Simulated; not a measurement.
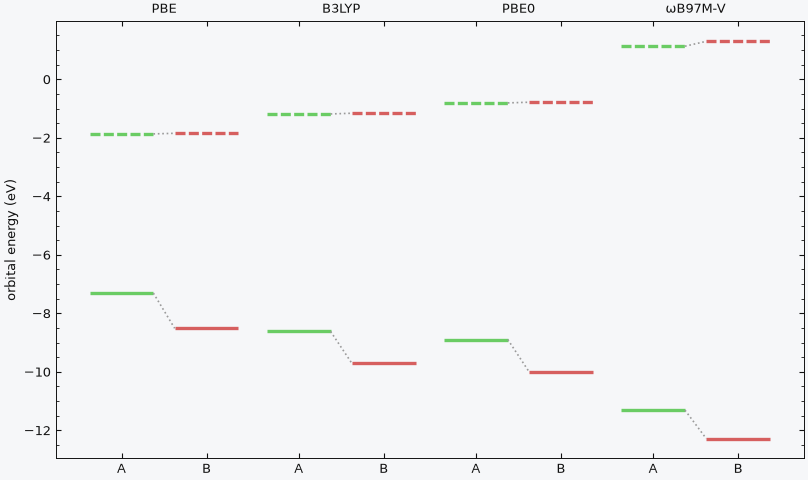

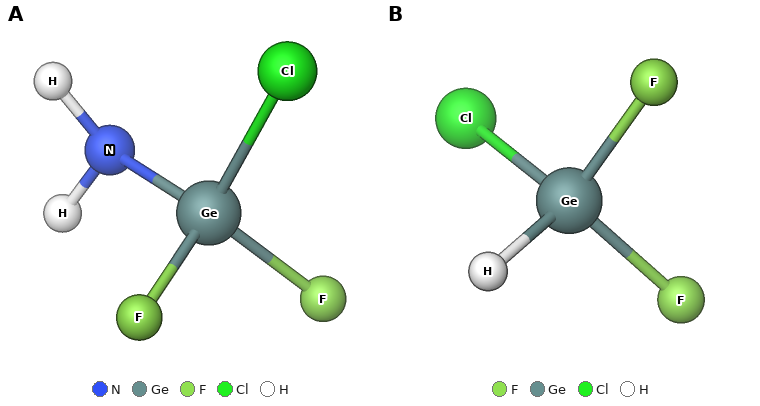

One change: A, GeNH₂ClF₂ (SMILES [NH2][Ge]([F])([F])[Cl]), becomes B, GeHClF₂ (SMILES [F][GeH]([F])[Cl]). NH₂ on Ge is replaced by H. HOMO (solid) and LUMO (dashed) computed in def2-TZVPP at PBE0-D4/def2-TZVP geometries, both minima by their frequencies, gas phase. Empty levels above zero depend strongly on the basis.

What does the change do to HOMO and LUMO?

Answer. PBE: the HOMO falls by 1.20 eV, the LUMO rises by 0.02 eV, and the separation goes from 5.44 to 6.67 eV. B3LYP: the HOMO falls by 1.09 eV, the LUMO rises by 0.02 eV, and the separation goes from 7.44 to 8.55 eV. PBE0: the HOMO falls by 1.10 eV, the LUMO rises by 0.02 eV, and the separation goes from 8.09 to 9.22 eV. ωB97M-V: the HOMO falls by 0.97 eV, the LUMO rises by 0.17 eV, and the separation goes from 12.44 to 13.58 eV.

Do the functionals agree on the effect?

Answer. They agree on the direction for both levels; the HOMO shift lies between −1.20 and −0.97 eV and the LUMO shift between 0.02 and 0.17 eV, while the separations themselves differ by up to 7.0 eV between functionals.
